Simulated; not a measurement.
**Molecular dynamics of SiNH₅O (part 1 of 5)**

System: SiNH₅O.
Method: RKS LDA/def2-SVP.

It belongs to a series of runs on one base structure; here: dynamics from the highest image of the converged band. Figures and captions count atoms from 1; the log counts them from 0 in places.

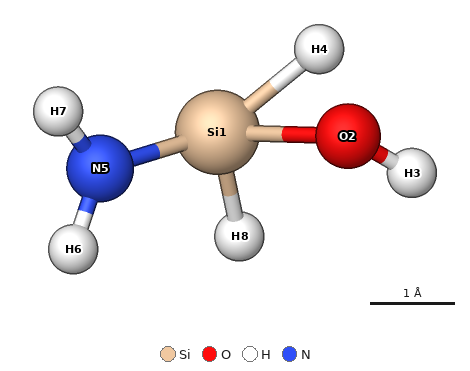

The structure as given in the input (ball-and-stick view, seen at a tilt; atoms are numbered from 1 in the order of the input). Bond lengths as drawn: H–N 1.02 Å, H–O 0.98 Å, H–Si 1.52 to 1.63 Å, N–Si 1.71 Å and O–Si 1.94 Å.

Input file:
```yaml
crystal:
  periodic: [false, false, false]
  atoms:
    - { symbol: Si, position_ang: [0.172754, 0.101443, -0.33282] }
    - { symbol: O, position_ang: [0.641636, 0.161625, 1.546084] }
    - { symbol: H, position_ang: [0.545989, -0.724568, 1.963055] }
    - { symbol: H, position_ang: [1.515048, 0.062438, 0.583667] }
    - { symbol: "N", position_ang: [-0.799856, 1.449427, -0.734114] }
    - { symbol: H, position_ang: [-1.81899, 1.477123, -0.635238] }
    - { symbol: H, position_ang: [-0.392469, 2.364533, -0.939776] }
    - { symbol: H, position_ang: [-0.827114, -1.043922, -0.317559] }
basis:
  gaussian: { orbitals: def2-SVP }
hamiltonian:
  xc: lda
md:
  timestep: 0.5
  n_steps: 200
  ensemble: nve
  temperature: 300.0
  initial_velocities: maxwell_boltzmann
  seed: 11043
```

Launch command:
```bash
dft run input.yaml --threads 1 --pin off --max-ram 2048MiB --backend cpu --events-out ev --progress --plain --runs-dir out
```

Log:
```
Engine: dft, aarch64-unknown-linux-gnu
Functional definition: SPW92
  exchange = slater_x
  correlation = pw_c
801 factors; their error is unknown
mean field evaluation 1: about -11418.7246 eV, gradient 7.8e1 eV
mean field evaluation 2: about -11357.5830 eV, gradient 1.7e2 eV
mean field evaluation 4: about -11428.7922 eV, gradient 2.6e1 eV
mean field evaluation 8: about -11430.3625 eV, gradient 6.7e-2 eV
mean field evaluation 16: about -11430.3143 eV, gradient 5.2e-5 eV
mean field -11430.31431575 eV, -420.0563033584 hartree, gradient 5.2e-5 eV, S^2 0.000000; 0 other end points of the search recorded, 0 dependent functions left out
the calculation of the forces begins
reference -11430.31434686 eV, -420.0563045017 hartree; 17, 17 occupied and 54, 54 virtual orbitals, 801 factors
md step     0: t =     0.00 fs  T =   300.0 K  F+E_penalty+E_count = -11430.31431575 eV  E_kin = 0.232668 eV  conserved = -11430.08164775 eV  (25 SCF iters)
these checks for a lower state are left out or cut short: starts, cluster_reference, orbital_swaps, neighbouring_geometries, increment
801 factors; their error is unknown
mean field -11430.31134541 eV, -420.0561942004 hartree, gradient 1.1e-5 eV, S^2 0.000000; 0 other end points of the search recorded, 0 dependent functions left out
the calculation of the forces begins
reference -11430.31137649 eV, -420.0561953428 hartree; 17, 17 occupied and 54, 54 virtual orbitals, 801 factors
md step     1: t =     0.50 fs  T =   296.2 K  F+E_penalty+E_count = -11430.31134541 eV  E_kin = 0.229754 eV  conserved = -11430.08159135 eV  (30 SCF iters)
[... from here on the SCF iterations and repeated set-up lines of each step are left out, up to the last step ...]
md step     2: t =     1.00 fs  T =   286.0 K  F+E_penalty+E_count = -11430.30328376 eV  E_kin = 0.221840 eV  conserved = -11430.08144379 eV  (30 SCF iters)
md step     3: t =     1.50 fs  T =   272.2 K  F+E_penalty+E_count = -11430.29239738 eV  E_kin = 0.211129 eV  conserved = -11430.08126795 eV  (30 SCF iters)
md step     4: t =     2.00 fs  T =   258.2 K  F+E_penalty+E_count = -11430.28137151 eV  E_kin = 0.200224 eV  conserved = -11430.08114799 eV  (30 SCF iters)
md step     5: t =     2.50 fs  T =   246.2 K  F+E_penalty+E_count = -11430.27204564 eV  E_kin = 0.190908 eV  conserved = -11430.08113783 eV  (30 SCF iters)
md step     6: t =     3.00 fs  T =   236.4 K  F+E_penalty+E_count = -11430.26459946 eV  E_kin = 0.183372 eV  conserved = -11430.08122781 eV  (30 SCF iters)
md step     7: t =     3.50 fs  T =   227.4 K  F+E_penalty+E_count = -11430.25769215 eV  E_kin = 0.176339 eV  conserved = -11430.08135332 eV  (30 SCF iters)
md step     8: t =     4.00 fs  T =   216.6 K  F+E_penalty+E_count = -11430.24942555 eV  E_kin = 0.167986 eV  conserved = -11430.08143934 eV  (30 SCF iters)
md step     9: t =     4.50 fs  T =   202.5 K  F+E_penalty+E_count = -11430.23848423 eV  E_kin = 0.157042 eV  conserved = -11430.08144235 eV  (30 SCF iters)
md step    10: t =     5.00 fs  T =   185.0 K  F+E_penalty+E_count = -11430.22482003 eV  E_kin = 0.143456 eV  conserved = -11430.08136423 eV  (30 SCF iters)
md step    11: t =     5.50 fs  T =   165.6 K  F+E_penalty+E_count = -11430.20964725 eV  E_kin = 0.128407 eV  conserved = -11430.08124023 eV  (30 SCF iters)
md step    12: t =     6.00 fs  T =   146.7 K  F+E_penalty+E_count = -11430.19490767 eV  E_kin = 0.113789 eV  conserved = -11430.08111867 eV  (30 SCF iters)
md step    13: t =     6.50 fs  T =   130.8 K  F+E_penalty+E_count = -11430.18252047 eV  E_kin = 0.101479 eV  conserved = -11430.08104106 eV  (30 SCF iters)
md step    14: t =     7.00 fs  T =   119.5 K  F+E_penalty+E_count = -11430.17371110 eV  E_kin = 0.092678 eV  conserved = -11430.08103299 eV  (30 SCF iters)
md step    15: t =     7.50 fs  T =   112.8 K  F+E_penalty+E_count = -11430.16860303 eV  E_kin = 0.087506 eV  conserved = -11430.08109731 eV  (30 SCF iters)
md step    16: t =     8.00 fs  T =   109.6 K  F+E_penalty+E_count = -11430.16617967 eV  E_kin = 0.084968 eV  conserved = -11430.08121182 eV  (26 SCF iters)
md step    17: t =     8.50 fs  T =   107.4 K  F+E_penalty+E_count = -11430.16464529 eV  E_kin = 0.083312 eV  conserved = -11430.08133296 eV  (30 SCF iters)
md step    18: t =     9.00 fs  T =   104.1 K  F+E_penalty+E_count = -11430.16212144 eV  E_kin = 0.080715 eV  conserved = -11430.08140680 eV  (30 SCF iters)
md step    19: t =     9.50 fs  T =    98.1 K  F+E_penalty+E_count = -11430.15749246 eV  E_kin = 0.076103 eV  conserved = -11430.08138925 eV  (30 SCF iters)
md step    20: t =    10.00 fs  T =    90.0 K  F+E_penalty+E_count = -11430.15107538 eV  E_kin = 0.069804 eV  conserved = -11430.08127128 eV  (30 SCF iters)
md step    21: t =    10.50 fs  T =    82.1 K  F+E_penalty+E_count = -11430.14473116 eV  E_kin = 0.063636 eV  conserved = -11430.08109469 eV  (31 SCF iters)
md step    22: t =    11.00 fs  T =    77.7 K  F+E_penalty+E_count = -11430.14119676 eV  E_kin = 0.060256 eV  conserved = -11430.08094111 eV  (30 SCF iters)
md step    23: t =    11.50 fs  T =    79.9 K  F+E_penalty+E_count = -11430.14283941 eV  E_kin = 0.061953 eV  conserved = -11430.08088675 eV  (30 SCF iters)
md step    24: t =    12.00 fs  T =    89.7 K  F+E_penalty+E_count = -11430.15050319 eV  E_kin = 0.069549 eV  conserved = -11430.08095383 eV  (30 SCF iters)
md step    25: t =    12.50 fs  T =   105.8 K  F+E_penalty+E_count = -11430.16317202 eV  E_kin = 0.082076 eV  conserved = -11430.08109628 eV  (30 SCF iters)
md step    26: t =    13.00 fs  T =   125.6 K  F+E_penalty+E_count = -11430.17866162 eV  E_kin = 0.097430 eV  conserved = -11430.08123152 eV  (30 SCF iters)
md step    27: t =    13.50 fs  T =   146.4 K  F+E_penalty+E_count = -11430.19486581 eV  E_kin = 0.113573 eV  conserved = -11430.08129272 eV  (30 SCF iters)
md step    28: t =    14.00 fs  T =   167.0 K  F+E_penalty+E_count = -11430.21079566 eV  E_kin = 0.129537 eV  conserved = -11430.08125884 eV  (30 SCF iters)
md step    29: t =    14.50 fs  T =   188.0 K  F+E_penalty+E_count = -11430.22693442 eV  E_kin = 0.145781 eV  conserved = -11430.08115306 eV  (30 SCF iters)
md step    30: t =    15.00 fs  T =   211.3 K  F+E_penalty+E_count = -11430.24490597 eV  E_kin = 0.163884 eV  conserved = -11430.08102191 eV  (30 SCF iters)
md step    31: t =    15.50 fs  T =   239.6 K  F+E_penalty+E_count = -11430.26676137 eV  E_kin = 0.185849 eV  conserved = -11430.08091254 eV  (31 SCF iters)
md step    32: t =    16.00 fs  T =   275.1 K  F+E_penalty+E_count = -11430.29423573 eV  E_kin = 0.213378 eV  conserved = -11430.08085765 eV  (30 SCF iters)
md step    33: t =    16.50 fs  T =   318.9 K  F+E_penalty+E_count = -11430.32822735 eV  E_kin = 0.247360 eV  conserved = -11430.08086779 eV  (29 SCF iters)
md step    34: t =    17.00 fs  T =   371.0 K  F+E_penalty+E_count = -11430.36863100 eV  E_kin = 0.287702 eV  conserved = -11430.08092890 eV  (27 SCF iters)
md step    35: t =    17.50 fs  T =   430.1 K  F+E_penalty+E_count = -11430.41456341 eV  E_kin = 0.333556 eV  conserved = -11430.08100706 eV  (28 SCF iters)
md step    36: t =    18.00 fs  T =   495.0 K  F+E_penalty+E_count = -11430.46492628 eV  E_kin = 0.383873 eV  conserved = -11430.08105346 eV  (28 SCF iters)
md step    37: t =    18.50 fs  T =   565.0 K  F+E_penalty+E_count = -11430.51917817 eV  E_kin = 0.438156 eV  conserved = -11430.08102200 eV  (28 SCF iters)
md step    38: t =    19.00 fs  T =   641.0 K  F+E_penalty+E_count = -11430.57805183 eV  E_kin = 0.497161 eV  conserved = -11430.08089092 eV  (28 SCF iters)
md step    39: t =    19.50 fs  T =   726.2 K  F+E_penalty+E_count = -11430.64386840 eV  E_kin = 0.563184 eV  conserved = -11430.08068457 eV  (28 SCF iters)
md step    40: t =    20.00 fs  T =   824.8 K  F+E_penalty+E_count = -11430.72013449 eV  E_kin = 0.639658 eV  conserved = -11430.08047611 eV  (28 SCF iters)
md step    41: t =    20.50 fs  T =   941.3 K  F+E_penalty+E_count = -11430.81041036 eV  E_kin = 0.730052 eV  conserved = -11430.08035805 eV  (28 SCF iters)
md step    42: t =    21.00 fs  T =  1078.6 K  F+E_penalty+E_count = -11430.91691320 eV  E_kin = 0.836521 eV  conserved = -11430.08039198 eV  (28 SCF iters)
md step    43: t =    21.50 fs  T =  1236.6 K  F+E_penalty+E_count = -11431.03960627 eV  E_kin = 0.959031 eV  conserved = -11430.08057499 eV  (27 SCF iters)
md step    44: t =    22.00 fs  T =  1412.4 K  F+E_penalty+E_count = -11431.17626587 eV  E_kin = 1.095416 eV  conserved = -11430.08085009 eV  (27 SCF iters)
md step    45: t =    22.50 fs  T =  1601.7 K  F+E_penalty+E_count = -11431.32335676 eV  E_kin = 1.242203 eV  conserved = -11430.08115402 eV  (27 SCF iters)
md step    46: t =    23.00 fs  T =  1799.5 K  F+E_penalty+E_count = -11431.47703927 eV  E_kin = 1.395587 eV  conserved = -11430.08145251 eV  (27 SCF iters)
md step    47: t =    23.50 fs  T =  2001.1 K  F+E_penalty+E_count = -11431.63373116 eV  E_kin = 1.551984 eV  conserved = -11430.08174695 eV  (27 SCF iters)
md step    48: t =    24.00 fs  T =  2202.3 K  F+E_penalty+E_count = -11431.79009427 eV  E_kin = 1.708039 eV  conserved = -11430.08205481 eV  (28 SCF iters)
md step    49: t =    24.50 fs  T =  2398.7 K  F+E_penalty+E_count = -11431.94270207 eV  E_kin = 1.860310 eV  conserved = -11430.08239194 eV  (28 SCF iters)
md step    50: t =    25.00 fs  T =  2585.2 K  F+E_penalty+E_count = -11432.08769895 eV  E_kin = 2.004939 eV  conserved = -11430.08275961 eV  (28 SCF iters)
md step    51: t =    25.50 fs  T =  2756.1 K  F+E_penalty+E_count = -11432.22067579 eV  E_kin = 2.137534 eV  conserved = -11430.08314208 eV  (27 SCF iters)
md step    52: t =    26.00 fs  T =  2905.4 K  F+E_penalty+E_count = -11432.33683511 eV  E_kin = 2.253324 eV  conserved = -11430.08351066 eV  (27 SCF iters)
md step    53: t =    26.50 fs  T =  3027.0 K  F+E_penalty+E_count = -11432.43140944 eV  E_kin = 2.347584 eV  conserved = -11430.08382524 eV  (27 SCF iters)
md step    54: t =    27.00 fs  T =  3115.5 K  F+E_penalty+E_count = -11432.50028203 eV  E_kin = 2.416240 eV  conserved = -11430.08404160 eV  (27 SCF iters)
md step    55: t =    27.50 fs  T =  3167.5 K  F+E_penalty+E_count = -11432.54070107 eV  E_kin = 2.456582 eV  conserved = -11430.08411911 eV  (27 SCF iters)
md step    56: t =    28.00 fs  T =  3182.1 K  F+E_penalty+E_count = -11432.55193017 eV  E_kin = 2.467894 eV  conserved = -11430.08403586 eV  (27 SCF iters)
md step    57: t =    28.50 fs  T =  3161.3 K  F+E_penalty+E_count = -11432.53558934 eV  E_kin = 2.451782 eV  conserved = -11430.08380755 eV  (27 SCF iters)
md step    58: t =    29.00 fs  T =  3109.9 K  F+E_penalty+E_count = -11432.49540329 eV  E_kin = 2.411906 eV  conserved = -11430.08349684 eV  (27 SCF iters)
md step    59: t =    29.50 fs  T =  3034.0 K  F+E_penalty+E_count = -11432.43623637 eV  E_kin = 2.353040 eV  conserved = -11430.08319677 eV  (28 SCF iters)
md step    60: t =    30.00 fs  T =  2939.4 K  F+E_penalty+E_count = -11432.36268008 eV  E_kin = 2.279692 eV  conserved = -11430.08298846 eV  (28 SCF iters)
md step    61: t =    30.50 fs  T =  2830.2 K  F+E_penalty+E_count = -11432.27785151 eV  E_kin = 2.194958 eV  conserved = -11430.08289391 eV  (28 SCF iters)
md step    62: t =    31.00 fs  T =  2708.0 K  F+E_penalty+E_count = -11432.18308554 eV  E_kin = 2.100220 eV  conserved = -11430.08286583 eV  (27 SCF iters)
md step    63: t =    31.50 fs  T =  2573.4 K  F+E_penalty+E_count = -11432.07866604 eV  E_kin = 1.995844 eV  conserved = -11430.08282212 eV  (28 SCF iters)
md step    64: t =    32.00 fs  T =  2427.1 K  F+E_penalty+E_count = -11431.96507740 eV  E_kin = 1.882378 eV  conserved = -11430.08269935 eV  (28 SCF iters)
md step    65: t =    32.50 fs  T =  2271.3 K  F+E_penalty+E_count = -11431.84400155 eV  E_kin = 1.761520 eV  conserved = -11430.08248193 eV  (28 SCF iters)
md step    66: t =    33.00 fs  T =  2109.9 K  F+E_penalty+E_count = -11431.71858993 eV  E_kin = 1.636390 eV  conserved = -11430.08219994 eV  (28 SCF iters)
md step    67: t =    33.50 fs  T =  1948.4 K  F+E_penalty+E_count = -11431.59302519 eV  E_kin = 1.511119 eV  conserved = -11430.08190579 eV  (28 SCF iters)
md step    68: t =    34.00 fs  T =  1792.3 K  F+E_penalty+E_count = -11431.47170882 eV  E_kin = 1.390056 eV  conserved = -11430.08165234 eV  (28 SCF iters)
md step    69: t =    34.50 fs  T =  1646.5 K  F+E_penalty+E_count = -11431.35844084 eV  E_kin = 1.276967 eV  conserved = -11430.08147423 eV  (28 SCF iters)
md step    70: t =    35.00 fs  T =  1514.4 K  F+E_penalty+E_count = -11431.25585834 eV  E_kin = 1.174474 eV  conserved = -11430.08138413 eV  (28 SCF iters)
md step    71: t =    35.50 fs  T =  1397.5 K  F+E_penalty+E_count = -11431.16522929 eV  E_kin = 1.083856 eV  conserved = -11430.08137371 eV  (28 SCF iters)
md step    72: t =    36.00 fs  T =  1296.1 K  F+E_penalty+E_count = -11431.08659330 eV  E_kin = 1.005175 eV  conserved = -11430.08141840 eV  (28 SCF iters)
md step    73: t =    36.50 fs  T =  1209.0 K  F+E_penalty+E_count = -11431.01917115 eV  E_kin = 0.937686 eV  conserved = -11430.08148473 eV  (28 SCF iters)
md step    74: t =    37.00 fs  T =  1135.1 K  F+E_penalty+E_count = -11430.96191288 eV  E_kin = 0.880370 eV  conserved = -11430.08154310 eV  (27 SCF iters)
md step    75: t =    37.50 fs  T =  1073.3 K  F+E_penalty+E_count = -11430.91397949 eV  E_kin = 0.832396 eV  conserved = -11430.08158328 eV  (28 SCF iters)
md step    76: t =    38.00 fs  T =  1022.8 K  F+E_penalty+E_count = -11430.87490362 eV  E_kin = 0.793275 eV  conserved = -11430.08162900 eV  (27 SCF iters)
md step    77: t =    38.50 fs  T =   983.2 K  F+E_penalty+E_count = -11430.84423119 eV  E_kin = 0.762497 eV  conserved = -11430.08173384 eV  (27 SCF iters)
md step    78: t =    39.00 fs  T =   952.6 K  F+E_penalty+E_count = -11430.82073430 eV  E_kin = 0.738788 eV  conserved = -11430.08194617 eV  (27 SCF iters)
md step    79: t =    39.50 fs  T =   927.7 K  F+E_penalty+E_count = -11430.80172963 eV  E_kin = 0.719473 eV  conserved = -11430.08225675 eV  (28 SCF iters)
md step    80: t =    40.00 fs  T =   903.5 K  F+E_penalty+E_count = -11430.78327709 eV  E_kin = 0.700713 eV  conserved = -11430.08256409 eV  (28 SCF iters)
md step    81: t =    40.50 fs  T =   875.5 K  F+E_penalty+E_count = -11430.76172372 eV  E_kin = 0.679026 eV  conserved = -11430.08269723 eV  (28 SCF iters)
md step    82: t =    41.00 fs  T =   842.9 K  F+E_penalty+E_count = -11430.73624162 eV  E_kin = 0.653750 eV  conserved = -11430.08249115 eV  (28 SCF iters)
md step    83: t =    41.50 fs  T =   811.5 K  F+E_penalty+E_count = -11430.71121609 eV  E_kin = 0.629337 eV  conserved = -11430.08187954 eV  (28 SCF iters)
md step    84: t =    42.00 fs  T =   794.4 K  F+E_penalty+E_count = -11430.69704356 eV  E_kin = 0.616068 eV  conserved = -11430.08097508 eV  (28 SCF iters)
md step    85: t =    42.50 fs  T =   809.9 K  F+E_penalty+E_count = -11430.70823225 eV  E_kin = 0.628157 eV  conserved = -11430.08007544 eV  (27 SCF iters)
md step    86: t =    43.00 fs  T =   875.8 K  F+E_penalty+E_count = -11430.75878949 eV  E_kin = 0.679222 eV  conserved = -11430.07956761 eV  (27 SCF iters)
md step    87: t =    43.50 fs  T =  1001.5 K  F+E_penalty+E_count = -11430.85642822 eV  E_kin = 0.776686 eV  conserved = -11430.07974180 eV  (27 SCF iters)
md step    88: t =    44.00 fs  T =  1183.3 K  F+E_penalty+E_count = -11430.99834714 eV  E_kin = 0.917725 eV  conserved = -11430.08062189 eV  (27 SCF iters)
md step    89: t =    44.50 fs  T =  1404.2 K  F+E_penalty+E_count = -11431.17098188 eV  E_kin = 1.089037 eV  conserved = -11430.08194451 eV  (27 SCF iters)
md step    90: t =    45.00 fs  T =  1638.4 K  F+E_penalty+E_count = -11431.35396338 eV  E_kin = 1.270656 eV  conserved = -11430.08330717 eV  (27 SCF iters)
md step    91: t =    45.50 fs  T =  1859.0 K  F+E_penalty+E_count = -11431.52612713 eV  E_kin = 1.441761 eV  conserved = -11430.08436621 eV  (27 SCF iters)
md step    92: t =    46.00 fs  T =  2044.7 K  F+E_penalty+E_count = -11431.67071195 eV  E_kin = 1.585762 eV  conserved = -11430.08495001 eV  (27 SCF iters)
md step    93: t =    46.50 fs  T =  2182.9 K  F+E_penalty+E_count = -11431.77806085 eV  E_kin = 1.693004 eV  conserved = -11430.08505727 eV  (27 SCF iters)
md step    94: t =    47.00 fs  T =  2270.6 K  F+E_penalty+E_count = -11431.84577507 eV  E_kin = 1.760982 eV  conserved = -11430.08479319 eV  (26 SCF iters)
md step    95: t =    47.50 fs  T =  2311.7 K  F+E_penalty+E_count = -11431.87718698 eV  E_kin = 1.792875 eV  conserved = -11430.08431220 eV  (27 SCF iters)
md step    96: t =    48.00 fs  T =  2314.8 K  F+E_penalty+E_count = -11431.87904770 eV  E_kin = 1.795275 eV  conserved = -11430.08377223 eV  (27 SCF iters)
md step    97: t =    48.50 fs  T =  2289.7 K  F+E_penalty+E_count = -11431.85912135 eV  E_kin = 1.775823 eV  conserved = -11430.08329881 eV  (28 SCF iters)
md step    98: t =    49.00 fs  T =  2245.2 K  F+E_penalty+E_count = -11431.82426312 eV  E_kin = 1.741310 eV  conserved = -11430.08295361 eV  (28 SCF iters)
md step    99: t =    49.50 fs  T =  2187.8 K  F+E_penalty+E_count = -11431.77947381 eV  E_kin = 1.696752 eV  conserved = -11430.08272227 eV  (28 SCF iters)
md step   100: t =    50.00 fs  T =  2121.8 K  F+E_penalty+E_count = -11431.72810512 eV  E_kin = 1.645568 eV  conserved = -11430.08253701 eV  (28 SCF iters)
md step   101: t =    50.50 fs  T =  2050.8 K  F+E_penalty+E_count = -11431.67285784 eV  E_kin = 1.590530 eV  conserved = -11430.08232734 eV  (28 SCF iters)
md step   102: t =    51.00 fs  T =  1978.9 K  F+E_penalty+E_count = -11431.61684631 eV  E_kin = 1.534786 eV  conserved = -11430.08205987 eV  (28 SCF iters)
md step   103: t =    51.50 fs  T =  1911.4 K  F+E_penalty+E_count = -11431.56412270 eV  E_kin = 1.482376 eV  conserved = -11430.08174674 eV  (28 SCF iters)
md step   104: t =    52.00 fs  T =  1854.2 K  F+E_penalty+E_count = -11431.51948671 eV  E_kin = 1.438053 eV  conserved = -11430.08143358 eV  (28 SCF iters)
md step   105: t =    52.50 fs  T =  1813.7 K  F+E_penalty+E_count = -11431.48777730 eV  E_kin = 1.406602 eV  conserved = -11430.08117577 eV  (27 SCF iters)
md step   106: t =    53.00 fs  T =  1794.8 K  F+E_penalty+E_count = -11431.47300441 eV  E_kin = 1.391986 eV  conserved = -11430.08101890 eV  (28 SCF iters)
md step   107: t =    53.50 fs  T =  1800.8 K  F+E_penalty+E_count = -11431.47762172 eV  E_kin = 1.396632 eV  conserved = -11430.08098924 eV  (28 SCF iters)
md step   108: t =    54.00 fs  T =  1832.2 K  F+E_penalty+E_count = -11431.50210845 eV  E_kin = 1.421019 eV  conserved = -11430.08108965 eV  (28 SCF iters)
md step   109: t =    54.50 fs  T =  1887.2 K  F+E_penalty+E_count = -11431.54492596 eV  E_kin = 1.463626 eV  conserved = -11430.08129980 eV  (28 SCF iters)
md step   110: t =    55.00 fs  T =  1961.5 K  F+E_penalty+E_count = -11431.60284059 eV  E_kin = 1.521259 eV  conserved = -11430.08158133 eV  (28 SCF iters)
md step   111: t =    55.50 fs  T =  2049.7 K  F+E_penalty+E_count = -11431.67152985 eV  E_kin = 1.589642 eV  conserved = -11430.08188737 eV  (28 SCF iters)
md step   112: t =    56.00 fs  T =  2145.7 K  F+E_penalty+E_count = -11431.74630835 eV  E_kin = 1.664129 eV  conserved = -11430.08217900 eV  (28 SCF iters)
md step   113: t =    56.50 fs  T =  2243.9 K  F+E_penalty+E_count = -11431.82271894 eV  E_kin = 1.740275 eV  conserved = -11430.08244385 eV  (27 SCF iters)
md step   114: t =    57.00 fs  T =  2339.0 K  F+E_penalty+E_count = -11431.89670732 eV  E_kin = 1.813997 eV  conserved = -11430.08271035 eV  (28 SCF iters)
```

Timing: the LDA/def2-SVP dynamics run behind this (8 atoms in its input) took 2.7 min of wall time on one thread of Arm Neoverse V2, with a peak memory of 0.11 GiB. The host was shared, so the time is rough. The program was a development build.
